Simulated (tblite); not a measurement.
## Saddle-point search, with input and output: B$_{6}$SiH$_{12}$

The run: saddle-point search of B$_{6}$SiH$_{12}$ (nido-B6H10 (SiH3 for H, site c on B)). Method and program: GFN2-xTB saddle search (eigenvector following) and harmonic vibrations, gas phase (tblite 0.8.0).

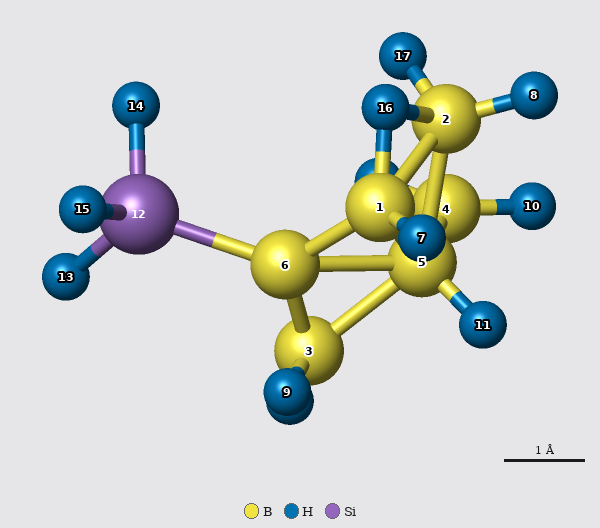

*The starting structure (ball-and-stick view, seen at a tilt; atoms are numbered from 1 in the order of the input).*

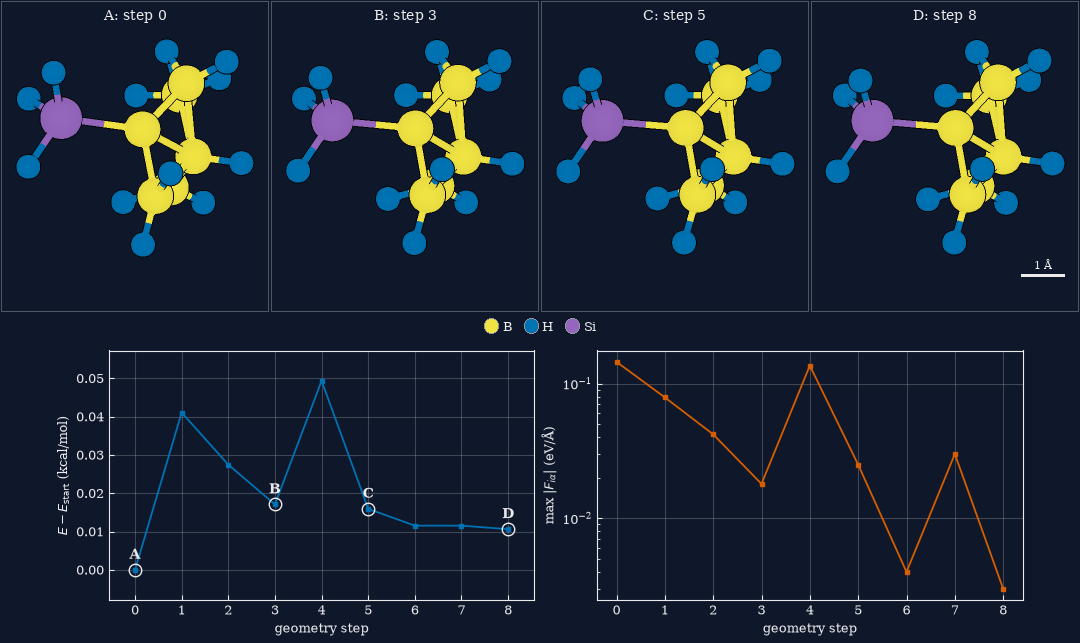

*Frames of the saddle-point search (ball-and-stick view, seen at a tilt) above the curves, on which the letters mark them (steps are counted from 0).*

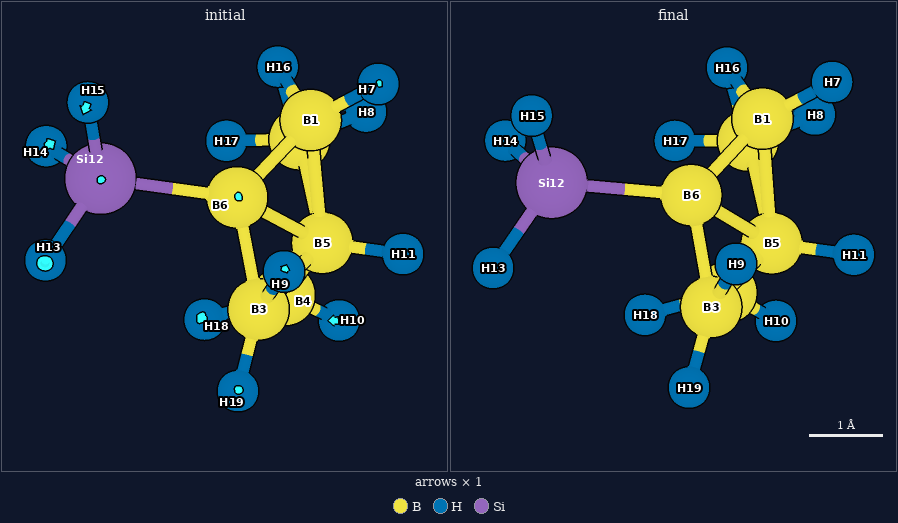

*Before (left) and after (right) the saddle-point search, at one scale (ball-and-stick view, seen at a tilt). The teal arrows give the displacements, at true length.*

H13 moves most after the best rigid fit: 0.31 Å. Largest moves by element: H 0.31 Å, B 0.12 Å, Si 0.10 Å. Among the contacts that change: B3–B5 1.831 → 1.792 Å, B3–H9 1.248 → 1.277 Å, B1–B5 1.841 → 1.861 Å, B1–B2 1.858 → 1.874 Å. Among the angles that change: B5–B6–Si12 143.1° → 135.2°, B6–B3–H9 67.8° → 63.1°, B3–B6–Si12 108.5° → 105.4°. Over 8 geometry steps the energy rises by 0.01 kcal/mol. Largest force component: 0.14 eV/Å at the start, 0.003 eV/Å at the end. (Atoms are counted from 1 in the order of the input.)

The input that produced these results follows, with the program's output.

Input file:
```
{"job": {"xc": "GFN2-xTB", "basis": "xTB", "kind": "saddle"}, "charge": 0, "multiplicity": 1}
B     -0.165125    -0.993094     1.170175
B     -1.463210     0.336189     1.150152
B      1.615581     0.458541    -0.429416
B     -0.470902     2.083852     0.286994
B      0.338262     0.748569     0.850233
B      0.661585    -0.786612    -0.212521
H      0.209056    -1.521191     2.156043
H     -1.892341     0.607509     2.212645
H      2.240515    -0.553514    -0.051995
H     -0.685215     3.009666     0.980136
H      1.034416     0.837894     1.811587
Si     0.283580    -1.592180    -1.959015
H      1.134327    -1.223628    -3.106193
H     -1.098389    -1.322583    -2.386717
H      0.408680    -3.065738    -1.901481
H     -1.415628    -1.065146     1.083639
H     -2.211666     0.552417     0.259799
H     -0.734482     2.251468    -0.845879
H      2.210956     1.237580    -1.068185
```

The first line tells a small driver script what to run in tblite; the rest is the geometry in Å.

Launch command:
```bash
OMP_NUM_THREADS=1 python <driver script> task.json out
```

What the program printed:
```
step      E/eV     max force
  0    -411.67532   0.1604
  1    -411.67354   0.0891
  2    -411.67413   0.0446
  3    -411.67458   0.0188
  4    -411.67318   0.1722
  5    -411.67463   0.0302
  6    -411.67482   0.0046
  7    -411.67482   0.0304
  8    -411.67486   0.0030
lowest wavenumbers (cm-1): -356.1 52.6 59.1 91.4 121.5 172.9
```

Trajectory as extended XYZ (Å, eV, eV/Å), 9 frames, from step=0 to step=8:
```
19
Properties=species:S:1:pos:R:3:forces:R:3 step=0 energy=-411.67532
B    -0.1651   -0.9931    1.1702    0.0230  -0.0140   0.0030
B    -1.4632    0.3362    1.1502   -0.0070  -0.0100  -0.0060
B     1.6156    0.4585   -0.4294    0.0240   0.0020   0.0000
B    -0.4709    2.0839    0.2870   -0.0150  -0.0200   0.0020
B     0.3383    0.7486    0.8502    0.0120   0.0070  -0.0080
B     0.6616   -0.7866   -0.2125   -0.0640   0.0850  -0.0470
H     0.2091   -1.5212    2.1560   -0.0240   0.0010  -0.0110
H    -1.8923    0.6075    2.2126    0.0150   0.0190   0.0120
H     2.2405   -0.5535   -0.0520    0.1450   0.0300   0.0290
H    -0.6852    3.0097    0.9801    0.0210   0.0030   0.0010
H     1.0344    0.8379    1.8116   -0.0060   0.0110  -0.0010
Si    0.2836   -1.5922   -1.9590   -0.0090   0.0150   0.0030
H     1.1343   -1.2236   -3.1062    0.0010   0.0070  -0.0130
H    -1.0984   -1.3226   -2.3867   -0.0070   0.0050   0.0060
H     0.4087   -3.0657   -1.9015    0.0000  -0.0170  -0.0010
H    -1.4156   -1.0651    1.0836    0.0100   0.0010  -0.0120
H    -2.2117    0.5524    0.2598   -0.0210  -0.0070  -0.0070
H    -0.7345    2.2515   -0.8459    0.0100  -0.0130  -0.0080
H     2.2110    1.2376   -1.0682   -0.1090  -0.1030   0.0570
19
Properties=species:S:1:pos:R:3:forces:R:3 step=1 energy=-411.67354
B    -0.1536   -1.0014    1.1829    0.0120  -0.0100   0.0050
B    -1.4556    0.3352    1.1402   -0.0040  -0.0060  -0.0030
B     1.6196    0.4537   -0.4067    0.0110   0.0110  -0.0110
B    -0.4763    2.0628    0.2580   -0.0070  -0.0100  -0.0020
B     0.3476    0.7462    0.8468    0.0070   0.0070   0.0040
B     0.6906   -0.8077   -0.1893   -0.0330   0.0390  -0.0330
H     0.2030   -1.5119    2.1843   -0.0140   0.0040  -0.0120
H    -1.8816    0.6137    2.2023    0.0070   0.0100   0.0050
H     2.2214   -0.5877   -0.0256    0.0790   0.0090   0.0170
H    -0.6953    3.0028    0.9307    0.0120  -0.0050  -0.0040
H     1.0248    0.8507    1.8210   -0.0070   0.0060  -0.0050
Si    0.2760   -1.5609   -1.9529   -0.0030   0.0090  -0.0110
H     1.0782   -1.1421   -3.1205   -0.0170  -0.0030   0.0190
H    -1.1260   -1.3096   -2.3277    0.0160  -0.0020   0.0080
H     0.4356   -3.0342   -1.9413   -0.0030   0.0110  -0.0030
H    -1.4030   -1.0659    1.0798    0.0060   0.0010  -0.0050
H    -2.2094    0.5415    0.2513   -0.0100  -0.0040  -0.0030
H    -0.7291    2.2062   -0.8812    0.0080  -0.0080   0.0020
H     2.2331    1.2085   -1.0522   -0.0580  -0.0590   0.0330
19
Properties=species:S:1:pos:R:3:forces:R:3 step=2 energy=-411.67413
B    -0.1409   -1.0125    1.2049    0.0030  -0.0060   0.0090
B    -1.4459    0.3294    1.1352   -0.0020  -0.0010  -0.0010
B     1.6287    0.4390   -0.3841   -0.0020   0.0140  -0.0180
B    -0.4853    2.0294    0.2165   -0.0020   0.0030  -0.0050
B     0.3579    0.7411    0.8468    0.0010   0.0180   0.0120
B     0.7166   -0.8324   -0.1569   -0.0150  -0.0020  -0.0420
H     0.2018   -1.5010    2.2222   -0.0080   0.0070  -0.0180
H    -1.8705    0.6203    2.1948    0.0020   0.0020  -0.0020
H     2.2180   -0.6210    0.0014    0.0240  -0.0040   0.0070
H    -0.7189    2.9897    0.8567    0.0090  -0.0270  -0.0180
H     1.0160    0.8714    1.8319   -0.0120   0.0030  -0.0160
Si    0.2667   -1.5144   -1.9449    0.0110   0.0000   0.0040
H     1.0339   -1.0525   -3.1207   -0.0190  -0.0070   0.0310
H    -1.1450   -1.2538   -2.2744    0.0220  -0.0070   0.0070
H     0.4316   -2.9880   -1.9911   -0.0060   0.0340   0.0020
H    -1.3891   -1.0724    1.0887    0.0020   0.0010   0.0000
H    -2.2042    0.5213    0.2458    0.0000   0.0000   0.0020
H    -0.7229    2.1342   -0.9316    0.0100  -0.0050   0.0320
H     2.2516    1.1721   -1.0414   -0.0170  -0.0220   0.0130
19
Properties=species:S:1:pos:R:3:forces:R:3 step=3 energy=-411.67458
B    -0.1404   -1.0139    1.2068    0.0000   0.0000  -0.0050
B    -1.4411    0.3311    1.1409    0.0050  -0.0010   0.0000
B     1.6345    0.4335   -0.3795   -0.0040   0.0100  -0.0030
B    -0.4939    2.0109    0.2004   -0.0030   0.0030   0.0010
B     0.3629    0.7396    0.8476   -0.0020   0.0110  -0.0040
B     0.7254   -0.8376   -0.1497   -0.0030  -0.0100   0.0000
H     0.1947   -1.5018    2.2259    0.0000  -0.0010   0.0010
H    -1.8576    0.6190    2.2044   -0.0010   0.0020   0.0010
H     2.2164   -0.6353    0.0104    0.0030  -0.0030   0.0000
H    -0.7403    2.9772    0.8253    0.0040  -0.0130  -0.0100
H     1.0170    0.8809    1.8327   -0.0020   0.0010  -0.0030
Si    0.2661   -1.4974   -1.9413    0.0030   0.0010   0.0030
H     1.0233   -1.0225   -3.1160   -0.0030   0.0000   0.0020
H    -1.1470   -1.2366   -2.2586    0.0010  -0.0010   0.0010
H     0.4312   -2.9686   -2.0030    0.0000   0.0030  -0.0010
H    -1.3887   -1.0690    1.0825    0.0010  -0.0010   0.0000
H    -2.2055    0.5329    0.2587   -0.0020   0.0030  -0.0040
H    -0.7214    2.0989   -0.9508    0.0050  -0.0020   0.0180
H     2.2644    1.1587   -1.0367   -0.0010  -0.0020   0.0020
19
Properties=species:S:1:pos:R:3:forces:R:3 step=4 energy=-411.67318
B    -0.1511   -1.0169    1.2118    0.0000   0.0000   0.0060
B    -1.4398    0.3423    1.1384    0.0010  -0.0010   0.0010
B     1.6362    0.4194   -0.3745    0.0100  -0.0120   0.0010
B    -0.4867    2.0015    0.1919   -0.0040   0.0040   0.0000
B     0.3675    0.7346    0.8500    0.0010  -0.0080   0.0030
B     0.7218   -0.8483   -0.1391    0.0070   0.0050  -0.0010
H     0.1722   -1.5035    2.2354    0.0000   0.0020  -0.0050
H    -1.8559    0.6338    2.2011    0.0010  -0.0010  -0.0010
H     2.2194   -0.6480    0.0185   -0.0120   0.0070   0.0000
H    -0.7336    2.9726    0.8072   -0.0010   0.0080   0.0030
H     1.0160    0.8784    1.8379    0.0030   0.0000   0.0030
Si    0.2673   -1.4878   -1.9387   -0.0050  -0.0170  -0.1360
H     0.9641   -0.9438   -3.1332   -0.0840  -0.0680   0.1340
H    -1.1729   -1.2954   -2.2082    0.1030  -0.0220   0.0050
H     0.5168   -2.9512   -2.0327   -0.0200   0.1010  -0.0060
H    -1.3995   -1.0585    1.0794    0.0050   0.0000  -0.0010
H    -2.2022    0.5508    0.2554   -0.0010   0.0000  -0.0020
H    -0.7048    2.0821   -0.9607   -0.0010   0.0000  -0.0060
H     2.2651    1.1380   -1.0397    0.0000   0.0020   0.0010
19
Properties=species:S:1:pos:R:3:forces:R:3 step=5 energy=-411.67463
B    -0.1452   -1.0168    1.2122    0.0000   0.0000   0.0020
B    -1.4385    0.3369    1.1444    0.0000   0.0010   0.0000
B     1.6348    0.4241   -0.3768    0.0010  -0.0060   0.0010
B    -0.4944    2.0003    0.1919   -0.0020   0.0040   0.0010
B     0.3660    0.7363    0.8494   -0.0040   0.0050  -0.0010
B     0.7224   -0.8451   -0.1416    0.0020   0.0010  -0.0060
H     0.1844   -1.5027    2.2340    0.0000   0.0000  -0.0010
H    -1.8516    0.6268    2.2087    0.0000   0.0000  -0.0010
H     2.2199   -0.6417    0.0145   -0.0040   0.0020   0.0000
H    -0.7432    2.9723    0.8062    0.0020  -0.0060  -0.0040
H     1.0180    0.8824    1.8349    0.0000   0.0000  -0.0010
Si    0.2675   -1.4866   -1.9412    0.0150  -0.0080   0.0250
H     1.0055   -0.9867   -3.1157    0.0100   0.0110  -0.0190
H    -1.1508   -1.2482   -2.2461   -0.0250   0.0050  -0.0020
H     0.4591   -2.9529   -2.0215    0.0010  -0.0100   0.0000
H    -1.3935   -1.0641    1.0847    0.0000   0.0000  -0.0010
H    -2.2048    0.5428    0.2640    0.0000   0.0000   0.0000
H    -0.7167    2.0775   -0.9609    0.0020   0.0000   0.0080
H     2.2612    1.1457   -1.0411    0.0010   0.0020  -0.0010
19
Properties=species:S:1:pos:R:3:forces:R:3 step=6 energy=-411.67482
B    -0.1472   -1.0156    1.2103    0.0000   0.0000   0.0010
B    -1.4408    0.3380    1.1382    0.0000   0.0000   0.0000
B     1.6349    0.4244   -0.3764    0.0000  -0.0020   0.0000
B    -0.4873    2.0075    0.1964    0.0000   0.0010   0.0000
B     0.3653    0.7366    0.8495   -0.0010   0.0020   0.0000
B     0.7216   -0.8441   -0.1434    0.0000   0.0000  -0.0020
H     0.1816   -1.5024    2.2320    0.0000   0.0000   0.0000
H    -1.8585    0.6292    2.2004    0.0000   0.0000  -0.0010
H     2.2175   -0.6428    0.0150   -0.0010   0.0010   0.0000
H    -0.7314    2.9771    0.8159    0.0010  -0.0020  -0.0010
H     1.0163    0.8785    1.8362    0.0000   0.0000   0.0000
Si    0.2658   -1.4924   -1.9400    0.0010  -0.0040   0.0020
H     0.9802   -0.9729   -3.1222   -0.0010   0.0010  -0.0010
H    -1.1619   -1.2829   -2.2295    0.0000   0.0000   0.0010
H     0.4885   -2.9547   -2.0249    0.0000   0.0030   0.0000
H    -1.3953   -1.0631    1.0821    0.0000   0.0000   0.0000
H    -2.2029    0.5418    0.2541    0.0000   0.0000   0.0000
H    -0.7100    2.0917   -0.9554    0.0010   0.0000   0.0030
H     2.2637    1.1461   -1.0384    0.0000   0.0000   0.0000
19
Properties=species:S:1:pos:R:3:forces:R:3 step=7 energy=-411.67482
B    -0.1519   -1.0151    1.2107    0.0000   0.0000   0.0000
B    -1.4424    0.3416    1.1332    0.0000   0.0000   0.0000
B     1.6362    0.4198   -0.3740    0.0000   0.0000   0.0000
B    -0.4794    2.0115    0.1969    0.0000   0.0000   0.0000
B     0.3656    0.7358    0.8499    0.0000   0.0000   0.0000
B     0.7189   -0.8461   -0.1421    0.0000   0.0000  -0.0010
H     0.1744   -1.5018    2.2332    0.0000   0.0000   0.0000
H    -1.8634    0.6356    2.1933    0.0000   0.0000   0.0000
H     2.2146   -0.6493    0.0180    0.0000   0.0000   0.0000
H    -0.7196    2.9811    0.8177    0.0000   0.0000   0.0000
H     1.0148    0.8752    1.8383    0.0000   0.0000   0.0000
Si    0.2638   -1.4937   -1.9390   -0.0100  -0.0110  -0.0240
H     0.9402   -0.9389   -3.1294   -0.0140  -0.0120   0.0210
H    -1.1765   -1.3311   -2.2050    0.0300  -0.0040   0.0030
H     0.5376   -2.9478   -2.0384   -0.0060   0.0280  -0.0010
H    -1.3998   -1.0598    1.0809    0.0000   0.0000   0.0000
H    -2.2007    0.5447    0.2457    0.0000   0.0000   0.0000
H    -0.7006    2.0984   -0.9549    0.0000   0.0000   0.0000
H     2.2681    1.1397   -1.0350    0.0000   0.0000   0.0000
19
Properties=species:S:1:pos:R:3:forces:R:3 step=8 energy=-411.67486
B    -0.1488   -1.0152    1.2101    0.0000   0.0000   0.0000
B    -1.4417    0.3391    1.1356    0.0000   0.0000   0.0000
B     1.6352    0.4233   -0.3758    0.0000   0.0000   0.0000
B    -0.4838    2.0101    0.1976    0.0000   0.0000   0.0000
B     0.3651    0.7365    0.8496    0.0000   0.0000   0.0000
B     0.7207   -0.8444   -0.1434    0.0000   0.0000   0.0000
H     0.1793   -1.5021    2.2320    0.0000   0.0000   0.0000
H    -1.8613    0.6314    2.1967    0.0000   0.0000   0.0000
H     2.2162   -0.6446    0.0158    0.0000   0.0000   0.0000
H    -0.7257    2.9792    0.8186    0.0000   0.0000   0.0000
H     1.0155    0.8769    1.8370    0.0000   0.0000   0.0000
Si    0.2649   -1.4940   -1.9394   -0.0010  -0.0020  -0.0020
H     0.9646   -0.9619   -3.1250   -0.0020  -0.0010   0.0020
H    -1.1673   -1.3025   -2.2201    0.0020  -0.0010   0.0010
H     0.5068   -2.9529   -2.0291    0.0000   0.0030   0.0000
H    -1.3967   -1.0621    1.0814    0.0000   0.0000   0.0000
H    -2.2019    0.5420    0.2496    0.0000   0.0000   0.0000
H    -0.7062    2.0966   -0.9540    0.0000   0.0000   0.0010
H     2.2652    1.1446   -1.0371    0.0000   0.0000   0.0000
```

Summary:

```json
{"quantity": "outcome", "value": "converged"}
{"quantity": "total energy", "value": "−411.6749 eV"}
{"quantity": "point group", "value": "C1"}
{"quantity": "hardware", "value": "1 CPU thread, shared host"}
{"quantity": "wall time", "value": "5.9 s"}
{"quantity": "peak memory", "value": "0.19 GiB"}
```

Hardware used: one thread of Arm Neoverse V1. The machine was shared with other jobs.
